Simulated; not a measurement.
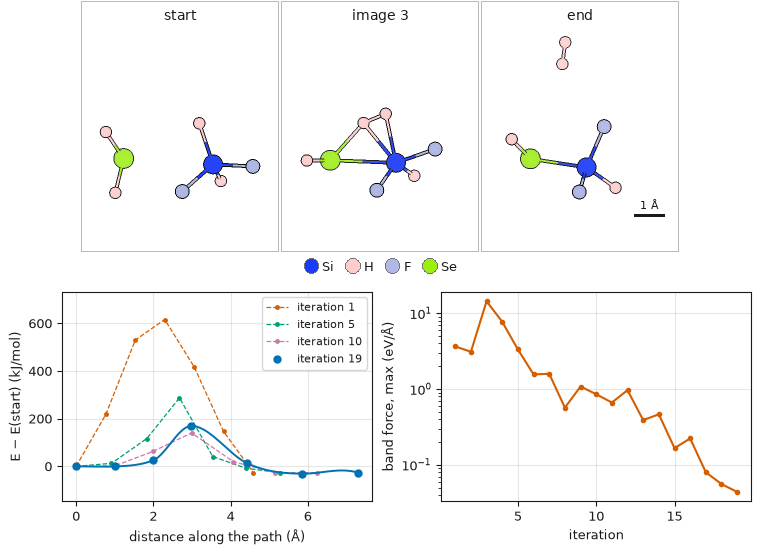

A search for the minimum-energy path of SiH₄SeF₂, made up of SiH2F2 and H₂Se by the nudged elastic band. Images are numbered from 0 (start) to 6 (end). The plot follows the band through its iterations. The picture is a ball-and-stick view, seen at a tilt.

The calculation used RKS PBE0-D4/def2-SVP.

Input
```yaml
crystal:
  periodic: [false, false, false]
  atoms:
    - {symbol: Si, position_ang: [-0.898734, -0.899338, -0.367332]}
    - {symbol: H, position_ang: [-0.926473, -0.809088, 1.102527]}
    - {symbol: F, position_ang: [-1.080323, 0.552470, -0.989135]}
    - {symbol: F, position_ang: [-2.166261, -1.745384, -0.821575]}
    - {symbol: H, position_ang: [0.295407, -1.534416, -0.950135]}
    - {symbol: H, position_ang: [1.234793, 1.666901, 1.700616]}
    - {symbol: Se, position_ang: [2.028045, 0.951102, 0.695464]}
    - {symbol: H, position_ang: [1.513545, 1.817752, -0.370431]}
basis:
  gaussian: {orbitals: def2-SVP}
hamiltonian: {xc: pbe0, dispersion: d4}
neb:
  images: 5
  climbing: true
  max_iterations: 40
  initial_path: idpp
  final_atoms:
    - {symbol: Si, position_ang: [0.045801, -0.495124, -1.213628]}
    - {symbol: H, position_ang: [-0.798937, 0.064727, 3.232138]}
    - {symbol: F, position_ang: [-0.369535, 0.191425, -2.580325]}
    - {symbol: F, position_ang: [-1.297667, -0.630994, -0.383825]}
    - {symbol: H, position_ang: [0.596756, -1.833298, -1.481324]}
    - {symbol: H, position_ang: [-0.402489, 0.075541, 2.599415]}
    - {symbol: Se, position_ang: [1.566734, 0.735813, -0.107018]}
    - {symbol: H, position_ang: [0.659338, 1.891910, -0.065431]}
```

Launched with:
```bash
dft run in.yaml --threads 4 --pin off --events-out ev --progress --plain --max-ram 9574MiB
```

### How did the profile develop, and is the result final?

The run is converged, with reservations. The band converged in 19 iterations. The largest component of the band force went from 3.7 to 0.044 eV/Å. The climbing image converged on the top of the path. Its curvatures weren't checked. The largest force component is 0.94 eV/Å at the start and 0.99 eV/Å at the end; unless such forces sit on atoms held in place, that end is no minimum, and the barrier measured from it can be far off. The first iteration put the highest image at 616.3 kJ/mol. Forward barrier 169.5 kJ/mol, backward barrier 195.8 kJ/mol, with image 3 at the top; the reaction energy is −26.3 kJ/mol. Image 5 lies below both ends, at −30.8 kJ/mol, so an end isn't at the bottom of its valley.

Limits of the set-up: the start holds two separate molecules, 3.0 Å apart at their closest, whose relative position is a soft coordinate.

Run time: the run behind this (8 atoms in its input) took 2.1 min on 4 threads of Intel Xeon Platinum 8488C. The host was shared with other jobs. The program was a development build.
